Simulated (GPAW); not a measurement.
# A Mo chain with one Ti atom in line: transmission at several levels, part 2 of 2

Aim: T(E), conductance and thermopower of a Mo chain with one Ti atom in line, and what cheaper settings cost in accuracy.

GPAW 26.7.0; GPAW LCAO, PAW setups; Landauer transmission from Green's functions with principal layers (ASE), zero bias.

So far, transmission at the Fermi level (one spin): step 2 (double-zeta polarised basis, PBE, GPAW) 4.64; step 3 (basis szp(dzp), PBE, GPAW) 4.56; step 4 (basis sz(dzp), PBE, GPAW) 4.54; step 5 (LDA) 4.68.

## (8) Basis sz(dzp), functional RPBE

A smaller basis is cheaper in every inversion. The functional moves levels against the Fermi level.

This step: GPAW LCAO, PAW setups; Landauer transmission from Green's functions with principal layers (ASE), zero bias (GPAW 26.7.0).

run.py

```python
import json
import numpy as np
from ase import Atoms
from ase.transport.calculators import TransportCalculator
from gpaw import GPAW, FermiDirac
from gpaw.lcao.tools import get_lcao_hamiltonian
from scipy.linalg import eigh

# The junction with lead layers at both ends, along the third cell vector
device = Atoms(
    ['Mo', 'Mo', 'Mo', 'Mo', 'Mo', 'Mo', 'Mo', 'Ti', 'Mo', 'Mo', 'Mo', 'Mo', 'Mo', 'Mo', 'Mo'],
    positions=[
        [4.50000, 4.50000, 1.12500],
        [4.50000, 4.50000, 3.37500],
        [4.50000, 4.50000, 5.62500],
        [4.50000, 4.50000, 7.87500],
        [4.50000, 4.50000, 10.12500],
        [4.50000, 4.50000, 12.37500],
        [4.50000, 4.50000, 14.62500],
        [4.50000, 4.50000, 16.84420],
        [4.50000, 4.50000, 19.06340],
        [4.50000, 4.50000, 21.31340],
        [4.50000, 4.50000, 23.56340],
        [4.50000, 4.50000, 25.81340],
        [4.50000, 4.50000, 28.06340],
        [4.50000, 4.50000, 30.31340],
        [4.50000, 4.50000, 32.56340]],
    cell=[[9.0, 0.0, 0.0], [0.0, 9.0, 0.0], [0.0, 0.0, 33.6884]],
    pbc=True)

# One principal layer of the lead: the first 5 atoms of the device
lead = Atoms(
    ['Mo', 'Mo', 'Mo', 'Mo', 'Mo'],
    positions=[
        [4.50000, 4.50000, 1.12500],
        [4.50000, 4.50000, 3.37500],
        [4.50000, 4.50000, 5.62500],
        [4.50000, 4.50000, 7.87500],
        [4.50000, 4.50000, 10.12500]],
    cell=[[9.0, 0.0, 0.0], [0.0, 9.0, 0.0], [0.0, 0.0, 11.25]],
    pbc=True)

settings = dict(mode='lcao', basis='sz(dzp)', xc='RPBE', h=0.2,
                occupations=FermiDirac(0.1), maxiter=250,
                mixer=dict(beta=0.1, nmaxold=8, weight=100.0),
                convergence=dict(density=0.0001))
energies = np.arange(-2, 2 + 1e-9, 0.05)
eta = 0.0001
n1, n2 = 1, 1
# k and -k transmit alike, so half of the mesh across the current serves
mesh = [(i, j) for i in range(n1) for j in range(n2) if (i, j) <= (-i % n1, -j % n2)]
weights = np.array([1 if (i, j) == (-i % n1, -j % n2) else 2 for i, j in mesh]) / (n1 * n2)

# [... helper functions left out ...]
fermi_lead = ground_state(lead, (1, 1, 10), 'lead.txt')
fermi_device = ground_state(device, (1, 1, 3), 'device.txt')
# [... loop over the mesh left out, but for ...]
        # Shift the lead onto the potential of the device's first layer
        shift = ((H[:, 0, 0] - H0[:, 0, 0]) / S0[0, 0]).real.mean()
# [...]
kT = 8.617333e-5 * 200
bias = [0.1, 0.2, 0.5, 1.0, 1.5, 2.0]
# [... integrals and printing left out ...]
```

Command:

```sh
$ OMP_NUM_THREADS=1 OPENBLAS_NUM_THREADS=1 python run.py
```

Output:

```text
basis functions: device 195, principal layer 65
Fermi level: lead -2.9088 eV, device -2.8350 eV; lead shifted by -0.0047 eV
largest coupling past the next layer 2.81e-05 eV, largest misfit of the first layer 0.030 eV
  E-E_F (eV)   T (one spin)  [channel counts left out]
    -2.000    2.0328e+00
    -1.950    2.0712e+00
    -1.900    2.1086e+00
    -1.850    2.1450e+00
    -1.800    2.1803e+00
    -1.750    2.2138e+00
    -1.700    2.2467e+00
    -1.650    2.2786e+00
    -1.600    2.3099e+00
    -1.550    2.3415e+00
    -1.500    2.3753e+00
    -1.450    2.4153e+00
    -1.400    2.4728e+00
    -1.350    2.4400e+00
    -1.300    2.0838e+00
    -1.250    2.5373e+00
[...]
1.650    2.8776e+00
     1.700    2.7795e+00
     1.750    2.6667e+00
     1.800    2.5394e+00
     1.850    2.4007e+00
     1.900    2.2568e+00
     1.950    2.1197e+00
     2.000    2.0038e+00
conductance at 200 K: 4.5297 G0 a cell; thermopower -0.7106 uV/K
current from the zero-bias T(E) at 0.1 V: 35.081 uA
current from the zero-bias T(E) at 0.2 V: 70.077 uA
current from the zero-bias T(E) at 0.5 V: 173.95 uA
current from the zero-bias T(E) at 1.0 V: 343.63 uA
current from the zero-bias T(E) at 1.5 V: 508.14 uA
current from the zero-bias T(E) at 2.0 V: 661.82 uA
```

Elapsed: 86 s, on 1 thread of Arm Neoverse V2, shared host; peak memory 1.2 GiB.

This step gave:

- conductance: 4.530 G₀
- largest coupling past the next principal layer: 2.81e-5 eV
- largest misfit of the first principal layer: 0.03029 eV
- shift that aligns the lead: -0.004694 eV
- basis functions of the junction: 195
- basis functions of a principal layer: 65
- transmission at the Fermi level (one spin): 4.533

One spin. Transmission, zone mean against energy, zero at the Fermi level:

```tsv
energy (eV)	transmission, zone mean
-2.0000	2.03
-1.7500	2.21
-1.5000	2.38
-1.4000	2.47
-1.2500	2.54
-1.0000	3.35
-0.7500	3.55
-0.5000	3.87
-0.2500	4.20
0.0000	4.53
0.2500	4.65
0.5000	4.83
0.5500	4.84
0.7500	4.67
1.0000	4.34
1.2500	3.50
1.5000	3.09
1.7500	2.67
2.0000	2.00
```

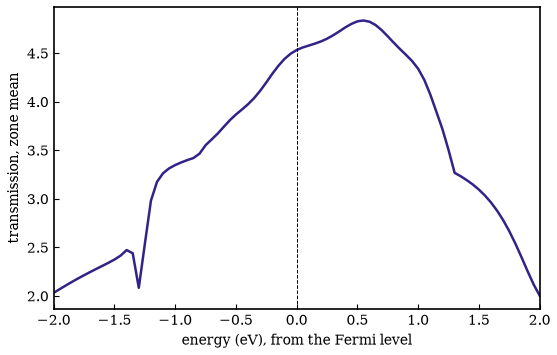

Transmission, zone mean against energy.

Not self-consistent under bias; the bias window is split evenly. Table of current through one cell, from the zero-bias transmission by bias:

```tsv
bias (V)	current through one cell, from the zero-bias transmission (mA)
0.100	0.0351
0.200	0.0701
0.500	0.174
1.000	0.344
1.500	0.508
2.000	0.662
```

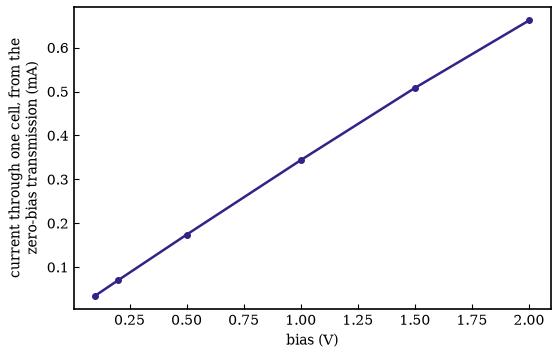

Current through one cell, from the zero-bias transmission against bias.

The transmission of the three most open eigenchannels by energy, zero at the Fermi level:

```tsv
energy (eV)	channel 1	channel 2	channel 3
-2.000	0.801	0.616	0.616
-1.500	0.891	0.742	0.742
-1.000	0.944	0.809	0.797
-0.500	0.997	0.868	0.828
0.000	0.997	0.893	0.846
0.500	0.993	0.917	0.824
1.000	0.987	0.926	0.753
1.500	0.984	0.913	0.599
2.000	0.987	0.900	0.0580
```

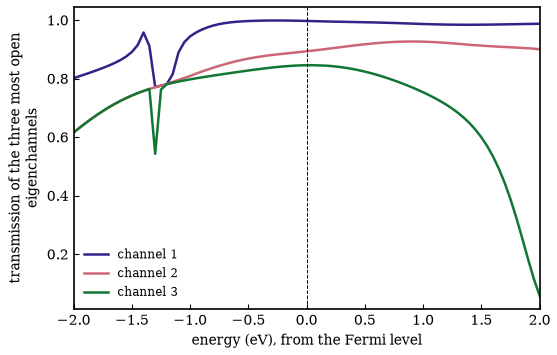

Transmission of the three most open eigenchannels against energy.

The conductance, 4.53 G₀, lies 2.3 % below that of the dzp run.

## (9) Density threshold 0.01, grid spacing 0.22

The Hamiltonian is taken from the last density. The density threshold is one of the tests that end the cycle; the energy must settle too, so a loose value may not be the test that decides. The real-space grid carries density and potential; a coarse one breaks translation symmetry along the lead and scatters electrons that should pass.

Changes to run.py since step 8:

```diff
@@ -42,6 +42,6 @@
 
-settings = dict(mode='lcao', basis='sz(dzp)', xc='RPBE', h=0.2,
+settings = dict(mode='lcao', basis='dzp', xc='PBE', h=0.22,
                 occupations=FermiDirac(0.1), maxiter=250,
                 mixer=dict(beta=0.1, nmaxold=8, weight=100.0),
-                convergence=dict(density=0.0001))
+                convergence=dict(density=0.01))
 energies = np.arange(-2, 2 + 1e-9, 0.05)
```

Output:

```text
basis functions: device 435, principal layer 145
Fermi level: lead -2.7431 eV, device -2.7167 eV; lead shifted by 0.0103 eV
largest coupling past the next layer 2.80e-05 eV, largest misfit of the first layer 0.043 eV
  E-E_F (eV)   T (one spin)  [channel counts left out]
    -2.000    1.9685e+00
    -1.950    2.0032e+00
    -1.900    2.0372e+00
    -1.850    2.0709e+00
    -1.800    2.1043e+00
    -1.750    2.1371e+00
    -1.700    2.1497e+00
    -1.650    2.2284e+00
    -1.600    2.2786e+00
    -1.550    2.3852e+00
    -1.500    2.0176e+00
    -1.450    3.0342e+00
    -1.400    3.1096e+00
    -1.350    3.1437e+00
    -1.300    3.1822e+00
    -1.250    3.2222e+00
[...]
1.650    2.9341e+00
     1.700    2.6861e+00
     1.750    2.4400e+00
     1.800    2.2245e+00
     1.850    2.0759e+00
     1.900    2.0194e+00
     1.950    2.0156e+00
     2.000    1.9913e+00
conductance at 200 K: 4.6013 G0 a cell; thermopower -0.9127 uV/K
current from the zero-bias T(E) at 0.1 V: 35.644 uA
current from the zero-bias T(E) at 0.2 V: 71.286 uA
current from the zero-bias T(E) at 0.5 V: 177.89 uA
current from the zero-bias T(E) at 1.0 V: 350.84 uA
current from the zero-bias T(E) at 1.5 V: 517.29 uA
current from the zero-bias T(E) at 2.0 V: 676.03 uA
```

Run time: 1.8 min. Hardware: 1 thread; peak memory 1.2 GiB.

The run finished with changed settings (conv = 0.01 and h = 0.22); it serves as a test.

The two runs compared:

```tsv
quantity	this run	sound run	difference
conductance (G₀)	4.6013	4.6387	-0.0374
largest coupling past the next principal layer (eV)	2.800e-5	2.799e-5	6.5e-9
largest misfit of the first principal layer (eV)	0.042976	0.024246	0.0187
shift that aligns the lead (eV)	0.010287	-0.0013260	0.0116
transmission at the Fermi level (one spin)	4.6032	4.6423	-0.0390
```

## (10) What came out

- conductance: 4.64 G₀
- transmission at the Fermi level, mean of the spins: 4.64
- thermopower: about 0 (under 1.5 μV/K)

In the dzp basis the junction conducts 4.64 G₀ at 200 K, with T = 4.64 a spin at the Fermi level; the sz basis reaches that conductance within 10 %. At the Fermi level the three most open eigenchannels pass 0.99, 0.90 and 0.86. Measured against the first run (dzp), the nearest curve is that of dzp-LDA (r.m.s. 0.095) and the farthest that of sz (0.25). Over the compared runs wall time goes from 85 s (sz) to 194 s (dzp), on a shared host. The geometry was built from estimated bond lengths and not relaxed, so the numbers describe this model structure. The run had no spin polarisation, so a magnetic state, which chains and small molecules with open shells often have, wasn't tested. An evenly spaced straight chain is an idealisation: free chains tend to dimerise, zigzag or, where a band edge lies near the Fermi level, turn magnetic. The currents use the zero-bias T(E) throughout, which holds only while the bias is small against the distance to the nearest feature. The energy step is wider than the thermal energy, so the conductance and thermopower rest on interpolation of T(E).

[Logs are printed without paths, hosts, clocks, repeated set-up lines and the standing remarks that a program may print on its own settings, such as how far it seeks lower states.]

[Hosts, paths, dates, database ids (printed as entryN), source tags and the programs' standing remarks are cut or masked in the printed files.]
